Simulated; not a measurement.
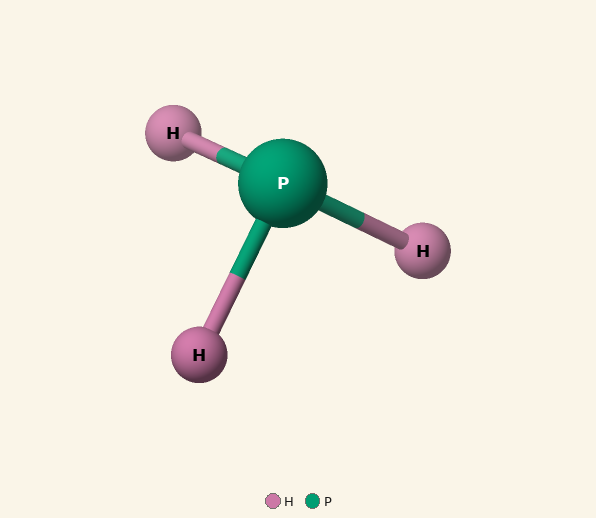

Every bond is drawn as one stick, whatever its order.

Computed geometry: PBE0-D4/def2-TZVP optimisation.

Count the atoms of each element.

PH₃, 4 atoms: 1 phosphorus and 3 hydrogen.

How many bonds of each kind are drawn?

3 P–H. Sticks follow a distance rule.

The parts below concern this one geometry. Atoms keep their numbers from picture to picture.

### Geometry

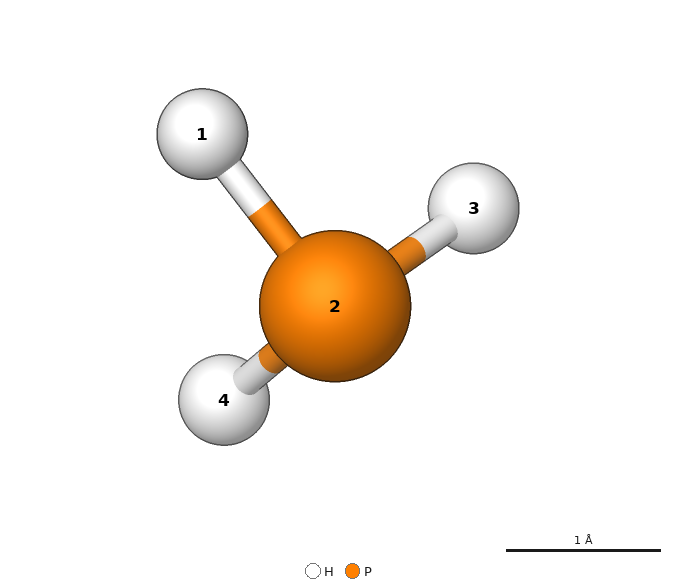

Numbered structure.

Give the bond lengths.

```csv
bond,length (Å)
H1–P2,1.420
P2–H3,1.420
P2–H4,1.420
```

### Vibrations

Harmonic vibrations computed with RKS PBE0-D4/def2-TZVP at a stationary point of the same level.

List the wavenumbers.

6 modes: 1004, 1134, 1134, 2412, 2424, 2424 cm⁻¹.

### Electronic properties

Method: RKS PBE0-D4/def2-TZVPP.

Estimate the LUMO energy (Kohn–Sham orbital).

0.78 eV.

Give the HOMO energy (Kohn–Sham orbital) at this level.

−7.86 eV.

### Charges

The questions are on Mulliken charges. Properties computed with RKS PBE0-D4/def2-TZVP.

Give the Mulliken charges atom by atom.

```tsv
atom	value (e)
H1	0.09
P2	−0.26
H3	0.09
H4	0.09
```

Mulliken values depend strongly on the basis set and can even reverse the polarity of a bond.

Wall times with 4 atoms in the input: PBE0-D4/def2-TZVPP, 0.3 s; PBE0-D4/def2-TZVP relaxation, 1 s; PBE0-D4/def2-TZVP vibrational analysis, 3.4 s. They ran on 4 threads of Arm Neoverse V1. Launch command: `dft run in.yaml --threads 4 --pin off --events-out ev --progress --plain --max-ram 9574MiB`. Each time covers all that its run computed. The hosts were shared, and the program was a development build.
